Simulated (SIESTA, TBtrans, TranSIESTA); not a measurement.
# CN in line between two Sb chains (relaxed at zero bias, lead layers held): electron transport, part 2 of 5

How does CN in line between two Sb chains (relaxed at zero bias, lead layers held) carry current as the voltage rises? The current runs along the third cell vector; the first and last atoms are layers of the leads.

SIESTA 5.4.2, TranSIESTA 5.4.2 and TBtrans 5.4.2; PBE, numerical atomic orbitals (DZP), PseudoDojo norm-conserving files converted to PSML; Green functions with half-infinite leads (the session's first sound run).

So far. Step 2 (Relaxation with the leads held): The path lists 20 of the run's 21 geometries; the energy of the last one is missing from the table. From the first geometry to the last the energy changes by -0.390 eV. Step 3 (Bulk run of the lead): SIESTA lists orbital radii in bohr. The longest on the lead's atoms, 6.82 bohr, is 3.61 Å, so two such orbitals overlap up to 7.21 Å; the nearest atoms of layers two apart are 11.00 Å apart.

## 4. Self-consistent junction, 0 V

This step: PBE, numerical atomic orbitals (DZP), PseudoDojo norm-conserving files converted to PSML; open system by non-equilibrium Green functions (TranSIESTA 5.4.2).

System of this step: CN in line between two Sb chains as built, then relaxed. The cell holds 12 atoms: 10 Sb, 1 C and 1 N. Its edges and angles: a = 9.000 Å, b = 9.000 Å, c = 29.846 Å, α = 90.0°, β = 90.0°, γ = 90.0°. Regions: left electrode layer, 3 atoms (3 Sb); scattering region, 6 atoms (4 Sb, 1 C and 1 N); right electrode layer, 3 atoms (3 Sb). Vacuum lies along a and b. The structure's axis is c.

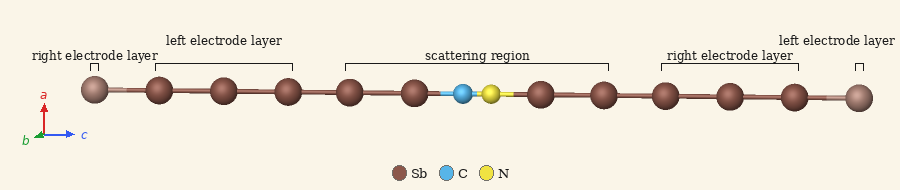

The cell of this step (antimony brown, carbon blue, nitrogen yellow). Some periodic images of atoms are drawn too.

Now the junction itself. A periodic cycle gives a start, then the density is found from Green functions with open boundaries, summed on a complex contour that starts below the deepest valence shell.

File DEV.fdf:

```
SystemLabel DEV
NumberOfAtoms 12
NumberOfSpecies 3
%block ChemicalSpeciesLabel
  1 51 Sb
  2 6 C
  3 7 N
%endblock ChemicalSpeciesLabel
LatticeConstant 1.0 Ang
%block LatticeVectors
  9.000000 0.000000 0.000000
  0.000000 9.000000 0.000000
  0.000000 0.000000 29.845900
%endblock LatticeVectors
AtomicCoordinatesFormat Ang
%block AtomicCoordinatesAndAtomicSpecies
  4.500000 4.500000 1.375000 1
  4.500000 4.500000 4.125000 1
  4.500000 4.500000 6.875000 1
  4.500000 4.500000 9.496675 1
  4.500000 4.500000 12.264253 1
  4.500000 4.500000 14.324701 2
  4.500000 4.500000 15.529050 3
  4.500000 4.500000 17.646170 1
  4.500000 4.500000 20.341484 1
  4.500000 4.500000 22.970900 1
  4.500000 4.500000 25.720900 1
  4.500000 4.500000 28.470900 1
%endblock AtomicCoordinatesAndAtomicSpecies
XC.Functional GGA
XC.Authors PBE
PAO.BasisSize DZP
PAO.EnergyShift 0.01 Ry
PAO.SplitNorm 0.15
Mesh.Cutoff 300 Ry
ElectronicTemperature 300 K
Spin non-polarized
MaxSCFIterations 200
SCF.MustConverge true
SCF.DM.Tolerance 0.002
SCF.H.Tolerance 0.03 eV
TS.SCF.DM.Tolerance 0.0001
TS.SCF.H.Tolerance 2.205e-04 Ry
SCF.Mixer.Method Pulay
SCF.Mixer.Weight 0.1
SCF.Mixer.History 10
WriteMullikenPop 1
%block kgrid.MonkhorstPack
  1 0 0 0.0
  0 1 0 0.0
  0 0 6 0.0
%endblock kgrid.MonkhorstPack
%block TS.Elecs
  Left
  Right
%endblock TS.Elecs
%block TS.Elec.Left
  HS ELEC.TSHS
  DM-init bulk
  chemical-potential Left
  semi-inf-direction -A3
  electrode-position 1
  bulk true
  Eta 0.0001 eV
  Out-of-core true
  tbt.Out-of-core false
%endblock TS.Elec.Left
%block TS.Elec.Right
  HS ELEC.TSHS
  DM-init bulk
  chemical-potential Right
  semi-inf-direction +A3
  electrode-position end -1
  bulk true
  Eta 0.0001 eV
  Out-of-core true
  tbt.Out-of-core false
%endblock TS.Elec.Right
%block TS.ChemPots
  Left
  Right
%endblock TS.ChemPots
%block TS.ChemPot.Left
  mu V/2
  contour.eq
    begin
      C-Left
      T-Left
    end
%endblock TS.ChemPot.Left
%block TS.Contour.C-Left
  part circle
  from -50.0 eV + V/2 to -10 kT + V/2
  points 25
  method g-legendre
%endblock TS.Contour.C-Left
%block TS.Contour.T-Left
  part tail
  from prev to inf
  points 10
  method g-fermi
%endblock TS.Contour.T-Left
%block TS.ChemPot.Right
  mu -V/2
  contour.eq
    begin
      C-Right
      T-Right
    end
%endblock TS.ChemPot.Right
%block TS.Contour.C-Right
  part circle
  from -50.0 eV - V/2 to -10 kT - V/2
  points 25
  method g-legendre
%endblock TS.Contour.C-Right
%block TS.Contour.T-Right
  part tail
  from prev to inf
  points 10
  method g-fermi
%endblock TS.Contour.T-Right
TS.Elecs.Neglect.Principal true
TS.Contours.Eq.Pole 2.5 eV
%block TS.Contours.nEq
  neq
%endblock TS.Contours.nEq
%block TS.Contour.nEq.neq
  part line
  from -|V|/2 - 5 kT to |V|/2 + 5 kT
  delta 0.02 eV
  method mid-rule
%endblock TS.Contour.nEq.neq
SaveElectrostaticPotential true
DM.UseSaveDM true
SolutionMethod transiesta
TS.Voltage 0 eV
TS.SCF.dQ.Converge false
TS.Contours.nEq.Eta 0.005 eV
```

Started as:

```sh
> OMP_NUM_THREADS=1 mpirun -n 4 siesta DEV.fdf > main.scf0.out
```

The log of the run:

```text
[set-up: chosen lines alone; mixer, timer, moment and ruler lines and repeats of a warning are left out throughout]
                           *  WELCOME TO SIESTA  *
reinit: Reading from file DEV.fdf
reinit: System Label: DEV
Semicore shell(s) with 10 electrons included in the valence for Sb
# WARNING: This information might be incomplete!
siesta: System type = chain
initatomlists: Number of atoms, orbitals, and projectors:     12   206   196
redata: Spin configuration                          = none
redata: Mesh Cutoff                                 =   300.0000 Ry
redata: Max. number of SCF Iter                     =      200
Total number of electrons:   159.000000
siesta: k-grid: Number of k-points = 4
ts: Voltage                                         =    0.0000 Volts
ts: Electronic temperature                          =  300.000000 K
ts: Solution method                                 =    BTD
ts:           >> Electrodes <<
ts: >> Left
ts:   Semi-infinite direction for electrode         = negative wrt. E3
ts:   Chemical shift                                =    0.000000 eV
ts:   Electronic temperature                        =  300.000000 K
ts:   Bulk H, S in electrode region                 =    T
ts: >> Right
ts:   Semi-infinite direction for electrode         = positive wrt. E3
ts:   Chemical shift                                =    0.000000 eV
ts:   Electronic temperature                        =  300.000000 K
ts:   Bulk H, S in electrode region                 =    T
ts:            >> Residual contour <<
ts:    Number of poles                              =   16
ts:          >> Equilibrium contour <<
 Left principal cell is perfect!
 Right principal cell is perfect!
Attempting to read DM, EDM from TSDE file... Failed...
Attempting to read DM from file... Failed...
transiesta: Initialization run using siesta
InitMesh: MESH = 96 x 96 x 320 = 2949120
InitMesh: Mesh cutoff (required, used) =   300.000   314.456 Ry
[...]
iscf     Eharris(eV)        E_KS(eV)     FreeEng(eV)     dDmax    Ef(eV) dHmax(eV)
   scf:    1   -25162.445672   -25161.387967   -25161.413390  0.983207 -3.827609 15.040117
   scf:    2   -25155.826929   -25163.244108   -25163.268539  0.207755 -3.658233 12.420256
   scf:    3   -25165.985784   -25166.127181   -25166.152438  0.126021 -3.891918  3.565722
   scf:    4   -25166.961772   -25166.689383   -25166.714707  0.040898 -4.001903  3.001805
   scf:    5   -25166.913519   -25166.832112   -25166.857388  0.037241 -4.143359  2.040192
   scf:    6   -25167.007696   -25166.934819   -25166.959851  0.030759 -4.277567  1.247325
   scf:    7   -25166.965708   -25166.960572   -25166.985519  0.018432 -4.341907  0.603799
   scf:    8   -25166.975482   -25166.970972   -25166.995811  0.011361 -4.376017  0.216570
   scf:    9   -25166.974598   -25166.973259   -25166.998010  0.006340 -4.383462  0.048532
   scf:   10   -25166.974587   -25166.974045   -25166.998818  0.001733 -4.379738  0.025889
SCF Convergence by DM+H criterion
max |DM_out - DM_in|         :     0.0017333104
max |H_out - H_in|      (eV) :     0.0258890087
SCF cycle converged after 10 iterations
[...]
*  WELCOME TO TRANSIESTA  *
[...]
transiesta: Initializing bulk DM in electrodes.
[...]
transiesta: Charge distribution, target =    159.00000
Total charge                  [Q]  :    159.12548
Device                        [D]  :     67.79920
Left                          [E1] :    43.99616
Left                 / device [C1] :     1.18466
Right                         [E2] :    43.99616
Right                / device [C2] :     1.14546
Other                         [O]  :      1.00384
Excess charge                [dQ]  :  1.25478E-01
ts-q:         D        E1        C1        E2        C2         dQ
ts-q:    68.155    43.996     1.212    43.996     1.169  0.532E+00
[...]
iscf     Eharris(eV)        E_KS(eV)     FreeEng(eV)     dDmax    Ef(eV) dHmax(eV)
ts-scf:    1   -30698.143642   -30693.398333   -30693.398333  0.320045 -4.379738  3.086201
ts-q:    67.857    43.996     1.125    43.996     1.096  0.739E-01
ts-scf:    2   -30684.702225   -30689.339932   -30689.339932  0.171975 -4.379738  0.953174
ts-q:    67.926    43.996     1.119    43.996     1.075  0.117E+00
ts-scf:    3   -30688.949862   -30689.161018   -30689.161018  0.026611 -4.379738  0.694557
ts-q:    67.886    43.996     1.101    43.996     1.071  0.547E-01
ts-scf:    4   -30688.061592   -30688.619754   -30688.619754  0.020032 -4.379738  0.389648
ts-q:    67.933    43.996     1.087    43.996     1.062  0.774E-01
ts-scf:    5   -30688.131632   -30688.378433   -30688.378433  0.019826 -4.379738  0.154590
ts-q:    67.921    43.996     1.081    43.996     1.054  0.519E-01
ts-scf:    6   -30687.794110   -30688.087533   -30688.087533  0.008566 -4.379738  0.083674
ts-q:    67.930    43.996     1.082    43.996     1.055  0.631E-01
ts-scf:    7   -30688.130690   -30688.109141   -30688.109141  0.006482 -4.379738  0.046050
ts-q:    67.918    43.996     1.075    43.996     1.051  0.396E-01
ts-scf:    8   -30687.460480   -30687.785946   -30687.785946  0.010801 -4.379738  0.124832
ts-q:    67.927    43.996     1.080    43.996     1.056  0.581E-01
ts-scf:    9   -30688.199476   -30687.992822   -30687.992822  0.005737 -4.379738  0.020863
ts-q:    67.926    43.996     1.081    43.996     1.058  0.614E-01
ts-scf:   10   -30688.130751   -30688.061803   -30688.061803  0.002555 -4.379738  0.029969
ts-q:    67.929    43.996     1.081    43.996     1.056  0.618E-01
ts-scf:   11   -30688.005375   -30688.033631   -30688.033631  0.001929 -4.379738  0.017476
ts-q:    67.926    43.996     1.080    43.996     1.056  0.578E-01
ts-scf:   12   -30687.969465   -30688.001605   -30688.001605  0.000845 -4.379738  0.012112
ts-q:    67.927    43.996     1.080    43.996     1.056  0.597E-01
ts-scf:   13   -30688.049658   -30688.025615   -30688.025615  0.000660 -4.379738  0.001230
ts-q:    67.927    43.996     1.080    43.996     1.056  0.596E-01
ts-scf:   14   -30688.024704   -30688.025160   -30688.025160  0.000093 -4.379738  0.000504
SCF Convergence by DM+H criterion
max |DM_out - DM_in|         :     0.0000928801
max |H_out - H_in|      (eV) :     0.0005041418
     Q(TS) - Q(dev)          :     0.0595686095
SCF cycle converged after 14 iterations
[...]
siesta: E_KS(eV) =           -25168.6297
[...]
Max    0.707214    constrained
[...]
Max    0.707214    constrained
[...]
transiesta: Charge distribution, target =    159.00000
Total charge                  [Q]  :    159.05957
Device                        [D]  :     67.92677
Left                          [E1] :    43.99616
Left                 / device [C1] :     1.08031
Right                         [E2] :    43.99616
Right                / device [C2] :     1.05633
Other                         [O]  :      1.00384
Excess charge                [dQ]  :  5.95686E-02
[...]
siesta: Final energy (eV):
siesta:  Band Struct. =   -3832.510159
siesta:       Kinetic =   14785.285739
siesta:       Hartree =   16751.545384
siesta:         Edftu =       0.000000
siesta:       Eso     =       0.000000
siesta:    Ext. field =       0.000000
siesta:         Exch. =   -5958.714974
siesta:         Corr. =    -358.441046
siesta:     Bulk bias =       0.000000
siesta:   Exch.-corr. =   -6317.156020
siesta:  Ion-electron =  -48206.180127
siesta:       Ion-ion =   -2182.124628
siesta:       Ekinion =       0.000000
siesta: D3 dispersion =       0.000000
siesta:         Total =  -25168.629652
ts:         E-dN  =       0.000000
ts:     Band Stru =   -1622.659412
ts:       Kinetic =    6098.804402
ts:      Ion-elec =  -45039.094298
ts:         Total =  -30688.025160
siesta:         Fermi =      -4.379738
siesta: Atomic forces (eV/Ang):
siesta:      1    0.000000   -0.000000   -0.036089
siesta:      2    0.000000    0.000000   -0.292390
siesta:      3   -0.000000    0.000000    0.313570
siesta:      4    0.000000   -0.000000   -0.642529
siesta:      5   -0.000000   -0.000000   -0.162511
siesta:      6   -0.000000   -0.000000    0.011001
siesta:      7    0.000000    0.000000   -0.030485
siesta:      8    0.000000   -0.000000    0.175793
siesta:      9    0.000000    0.000000    0.707214
siesta:     10    0.000000   -0.000000   -0.270111
siesta:     11    0.000000   -0.000000    0.219080
siesta:     12   -0.000000    0.000000    0.011733
siesta: ----------------------------------------
siesta:    Tot    0.000000   -0.000000    0.004275
[...]
WARNING: BASIS_ENTHALPY and BASIS_HARRIS_ENTHALPY files are deprecated. They will be removed in future releases.
[...]
Mulliken Atomic Populations:
Atom #   charge [q] valence [e]  Species
     1     0.000000   15.000000  Sb
     2     0.001962   14.998038  Sb
     3    -0.040195   15.040195  Sb
     4    -0.014217   15.014217  Sb
     5     0.049827   14.950173  Sb
     6    -0.385145    4.385145  C
     7     0.219448    4.780552  N
     8     0.180612   14.819388  Sb
     9    -0.045615   15.045615  Sb
    10    -0.027450   15.027450  Sb
    11     0.001204   14.998796  Sb
    12    -0.000000   15.000000  Sb
--------------------
 Total    -0.059569
[...]
dhscf: Vacuum level (max, mean) =    0.121270    0.030112 eV
[...]
Job completed
Job completed
```

It took 21 s on 4 MPI ranks of Arm Neoverse V1, shared host; peak memory 1.1 GiB.

This step gave:

| Quantity | Value |
| --- | --- |
| orbitals | 206 |
| excess charge of the open region | 0.0596 e |

The open region is not held to a fixed charge; it ends 0.060 electron over neutrality, which can shift levels.

## 5. Transmission at zero bias

This step: PBE, numerical atomic orbitals (DZP), PseudoDojo norm-conserving files converted to PSML; open system by non-equilibrium Green functions (TBtrans 5.4.2).

T(E) comes from the Green function of the saved Hamiltonian with both leads attached, energy by energy.

File TBT.fdf:

```
TS.Voltage 0 eV
%block TBT.k
  1 0 0 0.0
  0 1 0 0.0
  0 0 1 0.0
%endblock TBT.k
%block TBT.Contour.line
  from -2.0125 eV to 2.0125 eV
  delta 0.025 eV
  method mid-rule
%endblock TBT.Contour.line
TBT.T.Bulk true
TBT.DOS.Gf true
TBT.T.Eig 3
TBT.Elecs.Eta 0.0001 eV
TBT.DOS.A true
TBT.Current.Orb true
%include DEV.fdf
```

Started as:

```sh
> OMP_NUM_THREADS=1 mpirun -n 4 tbtrans TBT.fdf > main.tbt0.out
```

The log of the run:

```text
[set-up: chosen lines alone; mixer, timer, moment and ruler lines and repeats of a warning are left out throughout]
                           *  WELCOME TO TBtrans  *
reinit: Reading from file TBT.fdf
reinit: System Label: DEV
tbt: Number of transport k-points = 1
tbt: Electronic temperature (reference)             =  300.0000 K
tbt: No applied bias
tbt:           >> Electrodes <<
tbt: >> Left
tbt:   Chemical shift                               =    0.000000 eV
tbt:   Electronic temperature                       =  300.000000 K
tbt:   Electrode self-energy imaginary Eta          =  0.1000E-03 eV
tbt: >> Right
tbt:   Chemical shift                               =    0.000000 eV
tbt:   Electronic temperature                       =  300.000000 K
tbt:   Electrode self-energy imaginary Eta          =  0.1000E-03 eV
ts:              >> TBtrans contour <<
 Left principal cell is perfect!
 Right principal cell is perfect!
Region (6): [A]-device
  [ 4 -- 9 ]
  [ 1 -- 3 ]
  [ 4 -- 5 ]
  [ 10 -- 12 ]
  [ 8 -- 9 ]
Region (3): [TRI] device region
tbt: [memory] sum of electrode and sparse: 877.656 kB
tbt: Estimated file size of DEV.TBT.nc: 4.684 MB
[...]
Currents (ensure entire Fermi function window):
Left -> Right, V [V] / I [A]:  0.00000     V /  0.00000     A
Left -> Right, V [V] / P [W]:  0.00000     V /  0.00000     W
```

The job ended after 1.7 s (4 MPI ranks; peak memory 0.18 GiB).

Numbers from this step:

| Quantity | Value |
| --- | --- |
| transmission at the Fermi level | 1.601 |
| open channels of the lead | 2.999 |
| conductance | 1.599 G₀ |
| thermopower | 2.801 μV/K |

One spin. The transmission by energy, zero at the Fermi level:

```
energy (eV)  transmission
    -2.0000         0.113
    -1.7500         0.114
    -1.6000         0.655
    -1.5000         0.493
    -1.2500         0.495
    -1.0000         0.710
    -0.7500          1.10
    -0.5000          1.50
    -0.2500          1.67
     0.0000          1.60
     0.2500          1.40
     0.5000          1.16
     0.7500         0.978
     1.0000         0.870
     1.2500         0.838
     1.5000         0.882
     1.7500          1.00
     1.8750          1.05
     2.0000        0.0590
```

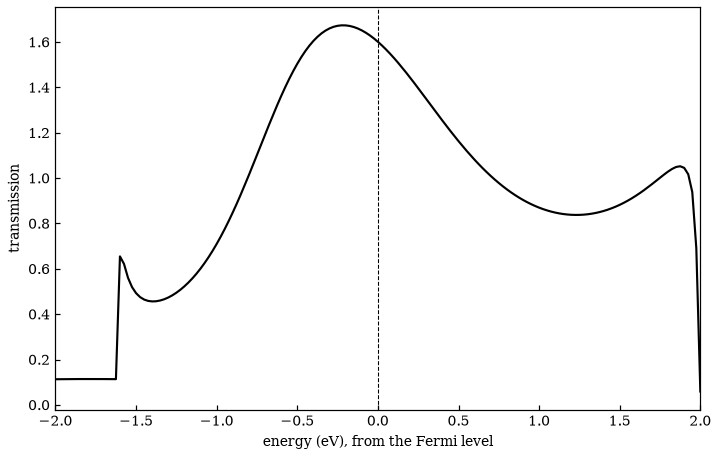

Transmission, plotted against energy.

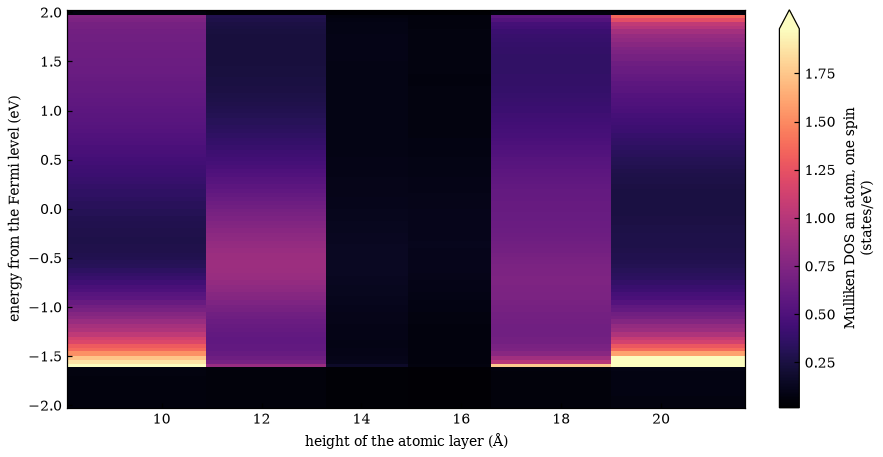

Mulliken DOS an atom, one spin over height of the atomic layer and energy from the Fermi level.

One spin. Table of open channels of the lead by energy, zero at the Fermi level:

```
energy (eV)  open channels of the lead
     -2.000                      1.000
     -1.500                       3.00
     -1.000                       3.00
     -0.500                       3.00
      0.000                       3.00
      0.500                       3.00
      1.000                       3.00
      1.500                       3.00
      2.000                      1.000
```

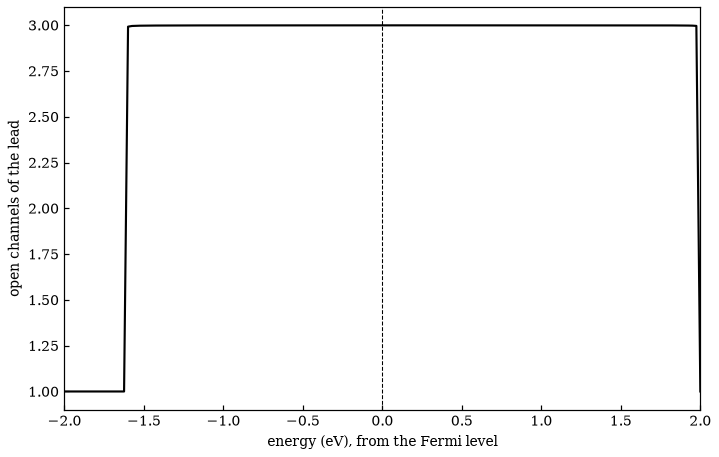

Open channels of the lead, plotted against energy.

The density of states, device has structure finer than the step of the table below, so its rows give means over 0.25 eV, whole bins alone (the curve runs from -2 to 2 eV). Peaks (eV: height): -1.600: 9.20, 1.975: 3.23.

One spin; device region. The density of states, device by energy, zero at the Fermi level; means over each step:

```
energy (eV)  density of states, device (states/eV)
      -1.75                                  0.317
      -1.50                                   5.21
      -1.25                                   3.38
      -1.00                                   2.85
      -0.75                                   2.60
      -0.50                                   2.41
      -0.25                                   2.23
       0.00                                   2.08
       0.25                                   1.98
       0.50                                   1.91
       0.75                                   1.89
       1.00                                   1.91
       1.25                                   1.96
       1.50                                   2.07
       1.75                                   2.33
```

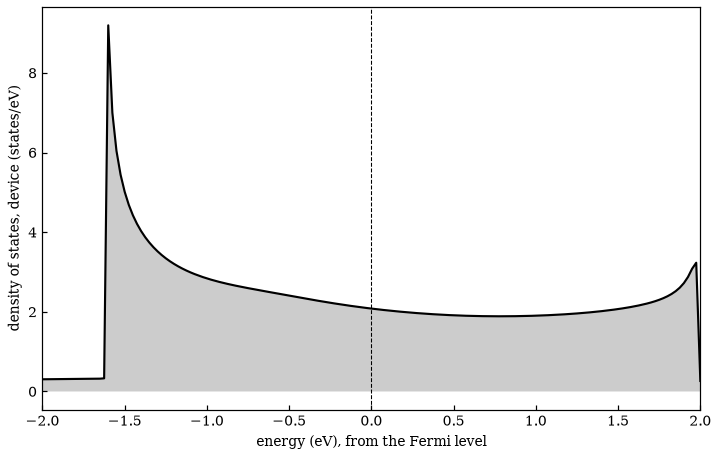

Density of states, device against energy.

The eigenchannel transmission by energy, zero at the Fermi level:

```
energy (eV)  channel 1  channel 2  channel 3
     -2.000      0.113    4.0e-12    4.0e-12
     -1.800      0.114    1.1e-10    1.1e-10
     -1.600      0.271      0.271      0.113
     -1.400      0.173      0.173      0.111
     -1.200      0.208      0.208      0.107
     -1.000      0.304      0.304      0.103
     -0.800      0.458      0.458     0.0974
     -0.600      0.635      0.635     0.0918
     -0.400      0.759      0.759     0.0862
     -0.200      0.796      0.796     0.0809
      0.000      0.763      0.763     0.0760
      0.200      0.686      0.686     0.0716
      0.400      0.593      0.593     0.0677
      0.600      0.508      0.508     0.0645
      0.800      0.444      0.444     0.0619
      1.000      0.405      0.405     0.0600
      1.200      0.390      0.390     0.0586
      1.400      0.399      0.399     0.0578
      1.600      0.432      0.432     0.0576
      1.800      0.485      0.485     0.0580
      2.000     0.0590     2.5e-6     2.5e-6
```

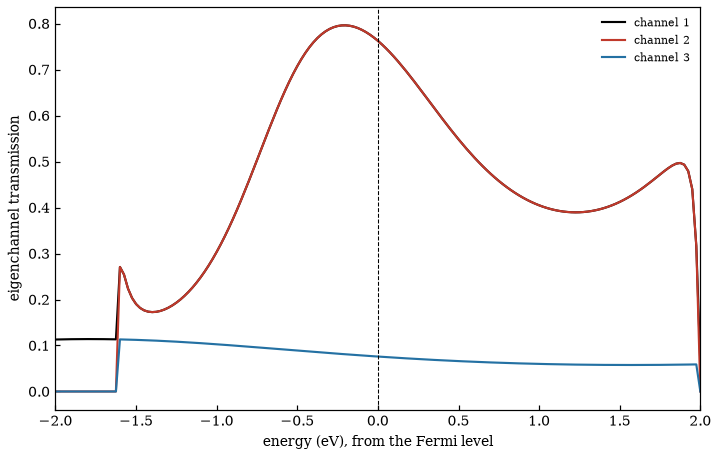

Eigenchannel transmission, plotted against energy.

The conductance is 1.60 G0. The largest eigenchannels at the Fermi level pass 0.76, 0.76 and 0.076. By hand: With G0 = 2e²/h = 77.48 µS, G = 1.60 × 77.48 µS = 124 µS, a resistance of 8.07 kΩ. Mott's formula S = −(π²k²T/3e) d ln T/dE has the factor 7.33 µV/K × eV at 300 K; T(−0.05 eV) = 1.629 and T(+0.05 eV) = 1.567 give a slope of -0.387 per eV and S ≈ 2.84 µV/K, against 2.80 from the full integral. The shot noise follows from the channels: F = ΣT(1 − T)/ΣT = 0.432 / 1.60 = 0.27.

[end of part 2 of 5]

[Logs are printed without paths, hosts, clocks, repeated set-up lines and the standing remarks that a program may print on its own settings, such as how far it seeks lower states.]

[Hosts, paths, dates, database ids (printed as entryN), source tags and the programs' standing remarks are cut or masked in the printed files.]

[The hand estimate by Mott's formula is printed only where it lies within 25 % of the full integral.]
